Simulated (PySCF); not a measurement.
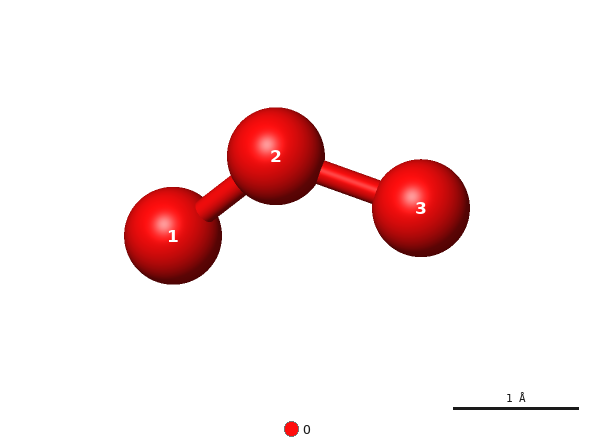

Orthographic view with a scale bar. Computed geometry: PBE0-D3(BJ)/def2-SVP optimisation. No frequency run is at hand to confirm it as a minimum.

Write Cartesian coordinates in Å in the frame of the picture: x to the right, y up, z towards the viewer, origin at the mean of the atomic positions.

```xyz
3
O3
O   -0.94  -0.29  -0.46
O   -0.11   0.35   0.20
O    1.05  -0.07   0.26
```

The PBE0-D3(BJ)/def2-SVP geometry optimisation behind this (3 atoms in its input) needed 4 s of wall time on one thread of Arm Neoverse V1, with a peak memory of 0.24 GiB. The host was shared, so the time is rough.
